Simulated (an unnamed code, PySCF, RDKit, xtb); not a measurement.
# Which structure has the formula AlSiH3BrOF?, part 3 of 3

Given the formula AlSiH3BrOF and nothing else, which arrangement of the atoms is the most stable in the gas at 298.15 K, and what are its properties?

xtb, the unnamed code and PySCF; isolated molecules. The steps go on from the part before.

### 15 Frequencies after a tight-binding relaxation (GFN2-xTB)

Contents of start.xyz:

```xyz
8
c492a
Al     0.782369    -0.705446     2.422770
Br     1.700504    -2.740756     2.500706
F      0.603645     0.133724     3.838569
O      0.277810    -0.017818     0.981933
Si    -0.226134     0.646826    -0.449013
H     -0.429890    -0.427797    -1.461585
H     -1.511106     1.373149    -0.243618
H      0.804603     1.601187    -0.946982
```

Run with:

```sh
$ xtb start.xyz --gfn 2 --ohess tight
```

What it wrote (excerpt; [...] marks lines left out):

```text
[...]
         ::                     SUMMARY                     ::
         :::::::::::::::::::::::::::::::::::::::::::::::::::::
         :: total energy             -17.490206680491 Eh    ::
         :: gradient norm              0.000177399172 Eh/a0 ::
         :: HOMO-LUMO gap              4.004758126035 eV    ::
         ::.................................................::
         :: SCC energy               -17.573838427259 Eh    ::
         :: -> isotropic ES            0.093140868666 Eh    ::
         :: -> anisotropic ES         -0.003080396078 Eh    ::
         :: -> anisotropic XC         -0.017935712976 Eh    ::
         :: -> dispersion             -0.005229357052 Eh    ::
         :: repulsion energy           0.083631746768 Eh    ::
         :: add. restraining           0.000000000000 Eh    ::
         :: total charge               0.000000000000 e     ::
         :::::::::::::::::::::::::::::::::::::::::::::::::::::
[...]
          | TOTAL ENERGY              -17.490206680496 Eh   |
          | TOTAL ENTHALPY            -17.449302132036 Eh   |
          | TOTAL FREE ENERGY         -17.493808931991 Eh   |
          | GRADIENT NORM               0.000177292175 Eh/α |
[...]
```

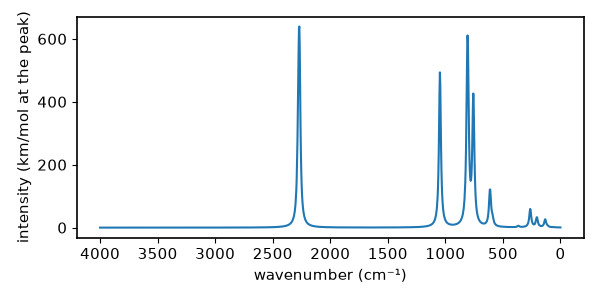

Harmonic infrared spectrum, unscaled, lines broadened by 10 cm⁻¹.

### 16 Electronic excitations (TD-PBE0/def2-SVPD)

An in-house driver calls PySCF's response routines at TD-PBE0/def2-SVPD; it has no typed input.

What it wrote:

```text
coarse grid: 37992 points
cycle   1  E = -3281.7176443759  dE = -8.220e-01  |g| = 9.144e-01  |ddm| = 3.988e+00
cycle   2  E = -3281.3845211625  dE =  3.331e-01  |g| = 1.606e+00  |ddm| = 2.665e+00
cycle   3  E = -3281.8711275049  dE = -4.866e-01  |g| = 9.803e-02  |ddm| = 1.508e+00
cycle   4  E = -3281.8726649283  dE = -1.537e-03  |g| = 7.176e-02  |ddm| = 2.304e-01
cycle   5  E = -3281.8736490304  dE = -9.841e-04  |g| = 1.148e-02  |ddm| = 6.773e-02
cycle   6  E = -3281.8736753131  dE = -2.628e-05  |g| = 4.652e-03  |ddm| = 2.474e-02
cycle   7  E = -3281.8736794514  dE = -4.138e-06  |g| = 4.022e-04  |ddm| = 6.296e-03
final grid: 75824 points
cycle   8  E = -3281.8736978688  dE = -3.592e-08  |g| = 4.908e-04  |ddm| = 4.149e-03
cycle   9  E = -3281.8736978292  dE =  3.964e-08  |g| = 6.744e-04  |ddm| = 1.525e-03
cycle  10  E = -3281.8736979143  dE = -8.514e-08  |g| = 7.900e-05  |ddm| = 7.680e-04
cycle  11  E = -3281.8736979155  dE = -1.145e-09  |g| = 1.050e-05  |ddm| = 1.177e-04
cycle  12  E = -3281.8736979155  dE = -2.092e-11  |g| = 4.548e-06  |ddm| = 1.727e-05
converged SCF energy = -3281.8736979155

Static polarisability (au): isotropic 72.125, principal 62.491 68.542 85.343

Singlet excitations
state   eV       nm        f      main configurations
  1   6.1578    201.3   0.01788   H->L 0.97
  2   6.3279    195.9   0.01854   H-1->L 0.95
  3   6.6203    187.3   0.01814   H-2->L 0.95
  4   6.7016    185.0   0.02705   H-3->L 0.93
  5   6.9874    177.4   0.00011   H->L+1 0.94
  6   7.4517    166.4   0.04915   H-1->L+1 0.82
  7   7.5286    164.7   0.00094   H-2->L+1 0.92
  8   7.8069    158.8   0.06641   H-3->L+1 0.84, H-1->L+1 0.10

Triplet excitations (Tamm-Dancoff, eV): 5.9027 6.0498 6.3631
```

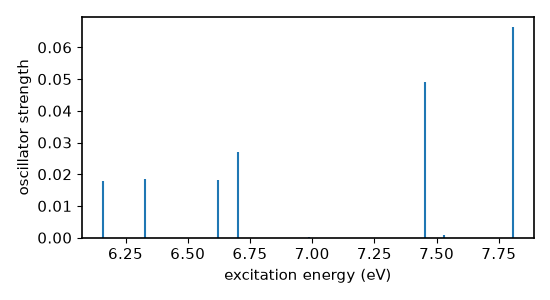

Vertical excitations as sticks.

The roots found:

| excited state | energy (eV) | strength |
| --- | --- | --- |
| 1 | 6.158 | 0.0179 |
| 2 | 6.328 | 0.0185 |
| 3 | 6.620 | 0.0181 |
| 4 | 6.702 | 0.0271 |
| 5 | 6.987 | 0.0001 |
| 6 | 7.452 | 0.0491 |
| 7 | 7.529 | 0.0009 |
| 8 | 7.807 | 0.0664 |

### 17 NMR shieldings (GIAO PBE0/pcSseg-1)

An in-house driver calls PySCF's response routines at GIAO PBE0/pcSseg-1; it has no typed input.

What it wrote:

```text
coarse grid: 37992 points
cycle   1  E = -3281.9922577698  dE = -9.321e-01  |g| = 1.185e+00  |ddm| = 2.810e+00
cycle   2  E = -3281.6613991276  dE =  3.309e-01  |g| = 1.705e+00  |ddm| = 1.591e+00
cycle   3  E = -3282.1543155248  dE = -4.929e-01  |g| = 2.497e-01  |ddm| = 1.190e+00
cycle   4  E = -3282.1641944942  dE = -9.879e-03  |g| = 7.892e-02  |ddm| = 1.862e-01
cycle   5  E = -3282.1650335759  dE = -8.391e-04  |g| = 3.253e-02  |ddm| = 6.008e-02
cycle   6  E = -3282.1651844847  dE = -1.509e-04  |g| = 2.960e-03  |ddm| = 1.717e-02
cycle   7  E = -3282.1651862527  dE = -1.768e-06  |g| = 1.290e-03  |ddm| = 4.083e-03
final grid: 75824 points
cycle   8  E = -3282.1652404389  dE =  1.647e-08  |g| = 1.455e-03  |ddm| = 2.799e-03
cycle   9  E = -3282.1652403091  dE =  1.298e-07  |g| = 1.722e-03  |ddm| = 3.111e-03
cycle  10  E = -3282.1652409556  dE = -6.465e-07  |g| = 1.524e-04  |ddm| = 1.638e-03
cycle  11  E = -3282.1652409597  dE = -4.115e-09  |g| = 2.561e-05  |ddm| = 1.026e-04
cycle  12  E = -3282.1652409598  dE = -9.913e-11  |g| = 4.050e-06  |ddm| = 1.803e-05
converged SCF energy = -3282.1652409598

GIAO shielding tensors (ppm)
atom      isotropic    diamagn.    paramagn.     s11        s22        s33       span
  0 Al     470.826     793.095    -322.269    399.713    477.503    535.262    135.550
  1 Br    2833.397    3124.339    -290.941   2716.735   2728.169   3055.288    338.552
  2 F      339.518     467.018    -127.500    271.340    304.649    442.565    171.225
  3 O      307.748     394.677     -86.929    284.432    309.835    328.976     44.545
  4 Si     387.888     877.534    -489.645    346.727    348.294    468.644    121.918
  5 H       26.145      28.823      -2.678     22.634     24.779     31.021      8.387
  6 H       26.167      28.239      -2.072     22.771     24.390     31.339      8.568
  7 H       26.188      28.306      -2.117     22.795     24.462     31.308      8.513
```

Isotropic shieldings, averaged over atoms that the bond graph makes equivalent (absolute, not shifts; non-relativistic, which misses 10 ppm and more beside bromine and heavier atoms):

| atoms | shielding (ppm) |
| --- | --- |
| Al1 | 470.8 |
| Br2 | 2833.4 |
| F3 | 339.5 |
| O4 | 307.7 |
| Si5 | 387.9 |
| H6, H7, H8 | 26.17 |

### 18 The cation at the same geometry (PBE0/def2-TZVPD)

Contents of input.yaml:

```yaml
crystal:
  periodic: [false, false, false]
  atoms:
    - {symbol: Al, position_ang: [0.782369, -0.705446, 2.422770]}
    - {symbol: Br, position_ang: [1.700504, -2.740756, 2.500706]}
    - {symbol: F, position_ang: [0.603645, 0.133724, 3.838569]}
    - {symbol: O, position_ang: [0.277810, -0.017818, 0.981933]}
    - {symbol: Si, position_ang: [-0.226134, 0.646826, -0.449013]}
    - {symbol: H, position_ang: [-0.429890, -0.427797, -1.461585]}
    - {symbol: H, position_ang: [-1.511106, 1.373149, -0.243618]}
    - {symbol: H, position_ang: [0.804603, 1.601187, -0.946982]}
basis:
  gaussian: {orbitals: def2-TZVPD}
hamiltonian: {xc: {name: PBE0}}
magnetization: {spin_polarized: true, initial_magnetization: 1}
total_charge: 1
```

Run with:

```sh
$ dft run input.yaml --threads 2 --pin off --max-ram 4350MiB --events-out events.jsonl --progress --plain --runs-dir runs
```

What it wrote (excerpt; [...] marks lines left out):

```text
Warning: RAYON_NUM_THREADS=2 ignored (pool sized by the plan → 2); use --threads N
Functional definition: PBE0
  name "PBE0"
[...]
1596 factors; their error is unknown
[...]
mean field -89312.76581458 eV, -3282.1836053187 hartree, gradient 1.0e-5 eV, S^2 0.757088; 5 other end points of the search recorded, 0 dependent functions left out
reference -89312.76585831 eV, -3282.1836069257 hartree; 41, 40 occupied and 209, 210 virtual orbitals, 1596 factors
Total energy: -89312.76585831 eV, -3282.1836069257 hartree
```

Run time: 42 s. Hardware: 2 threads of Intel Xeon 6975P-C (Granite Rapids), shared host; peak memory 1.6 GiB.

Difference from the parent: 10.76 eV.

### 19 The anion at the same geometry (PBE0/def2-TZVPD)

input.yaml, as its differences from that of step 18:

```diff
@@ -13,4 +13,5 @@
   gaussian: {orbitals: def2-TZVPD}
+scf: {lower_state_search: off}
+magnetization: {spin_polarized: true, initial_magnetization: 1}
 hamiltonian: {xc: {name: PBE0}}
-magnetization: {spin_polarized: true, initial_magnetization: 1}
-total_charge: 1
+total_charge: -1
```

Run with:

```sh
$ dft run input.yaml --threads 2 --pin off --max-ram 4350MiB --events-out events.jsonl --progress --plain --runs-dir runs
```

What it wrote (excerpt; [...] marks lines left out):

```text
Warning: RAYON_NUM_THREADS=2 ignored (pool sized by the plan → 2); use --threads N
Functional definition: PBE0
  name "PBE0"
[...]
1596 factors; their error is unknown
[...]
mean field -89323.73096931 eV, -3282.5865673226 hartree, gradient 6.2e-6 eV, S^2 0.752089; 0 other end points of the search recorded, 0 dependent functions left out
reference -89323.73101816 eV, -3282.5865691180 hartree; 42, 41 occupied and 208, 209 virtual orbitals, 1596 factors
Total energy: -89323.73101816 eV, -3282.5865691180 hartree
Checks for a lower state left out: stability, starts, cluster_reference, orbital_swaps, neighbouring_geometries, increment
```

Run time: 7.8 s. Hardware: 2 threads of Intel Xeon 6975P-C (Granite Rapids), shared host; peak memory 1.1 GiB.

Parent less the species with the added electron: 0.21 eV.

### 20 The triplet at the same geometry (PBE0/def2-TZVPD)

Contents of input.yaml:

```yaml
crystal:
  periodic: [false, false, false]
  atoms:
    - symbol: Al
      position_ang: [0.782369, -0.705446, 2.422770]
    - symbol: Br
      position_ang: [1.700504, -2.740756, 2.500706]
    - symbol: F
      position_ang: [0.603645, 0.133724, 3.838569]
    - symbol: O
      position_ang: [0.277810, -0.017818, 0.981933]
    - symbol: Si
      position_ang: [-0.226134, 0.646826, -0.449013]
    - symbol: H
      position_ang: [-0.429890, -0.427797, -1.461585]
    - symbol: H
      position_ang: [-1.511106, 1.373149, -0.243618]
    - symbol: H
      position_ang: [0.804603, 1.601187, -0.946982]
basis:
  gaussian: {orbitals: def2-TZVPD}
hamiltonian: {xc: pbe0}
magnetization: {spin_polarized: true, initial_magnetization: 2}
```

Run with:

```sh
$ dft run input.yaml --threads 2 --pin off --max-ram 4350MiB --events-out events.jsonl --progress --plain --runs-dir runs
```

What it wrote (excerpt; [...] marks lines left out):

```text
Warning: RAYON_NUM_THREADS=2 ignored (pool sized by the plan → 2); use --threads N
Functional definition: PBE0
  name "PBE0"
[...]
1596 factors; their error is unknown
[...]
mean field -89317.57320619 eV, -3282.3602737021 hartree, gradient 7.4e-6 eV, S^2 2.007303; 7 other end points of the search recorded, 0 dependent functions left out
reference -89317.57326291 eV, -3282.3602757865 hartree; 42, 40 occupied and 208, 210 virtual orbitals, 1596 factors
Total energy: -89317.57326291 eV, -3282.3602757865 hartree
```

Run time: 45 s. Hardware: 2 threads of Intel Xeon 6975P-C (Granite Rapids), shared host; peak memory 1.7 GiB.

It lies 5.95 eV above the singlet.

### 21 What came out

The summary covers parts 1 to 3.

```
                                                        quantity                                                                                value
                                          lowest structure found                                                  [F][Al]([Br])[O][SiH3], singlet, C1
                                                   next finalist                               F[SiH2][O][AlH][Br], singlet, 6.1 kcal/mol higher in G
                       share at equilibrium, among the finalists                                                                              100.0 %
                                                          funnel  65 starts, 51 minima at GFN2-xTB, 10 screening runs, 2 rescued, 4 relaxed, 3 ranked
harmonic wavenumbers, lowest and highest (B3LYP-D3(BJ)/def2-SVP)                                                                      3 and 2234 cm⁻¹
                             rotational constants, same geometry                                                        0.1038, 0.02784, 0.02212 cm⁻¹
                                 dipole moment (PBE0/def2-TZVPD)                                                                               1.26 D
                                   HOMO energy (PBE0/def2-TZVPD)                                                                             -8.88 eV
                                   LUMO energy (PBE0/def2-TZVPD)                                                                             -1.50 eV
                                 HOMO–LUMO gap (PBE0/def2-TZVPD)                                                                              7.39 eV
                           lowest excitation (TD-PBE0/def2-SVPD)                                                                  6.16 eV (f = 0.018)
                    strongest of the states computed, same level                                                                  7.81 eV (f = 0.066)
             lowest triplet excitation, same level, Tamm-Dancoff                                                                              5.90 eV
                                      vertical ionisation energy                                                                             10.76 eV
                                      vertical electron affinity                                                                              0.21 eV
                                   vertical triplet less singlet                                                                             +5.95 eV
```

In words: The lowest structure found is `[F][Al]([Br])[O][SiH3]`. The margin of 6.1 kcal/mol over the next finalist is beyond the usual error of the last level; it says nothing of structures that weren't ranked. GFN2-xTB, HF/STO-3G, r2SCAN-D4/def2-SVP, B3LYP-D3(BJ)/def2-SVP, HF/def2-SVP and MP2/def2-SVP already put its bonding pattern lowest among the structures in one piece. Lowest found is not proven lowest: the search is finite, and each finalist counts with one conformer. Patterns outside the rules of the enumeration were met only by chance. The lowest isomer need not be the one that is made and kept in a bottle, which depends on barriers.
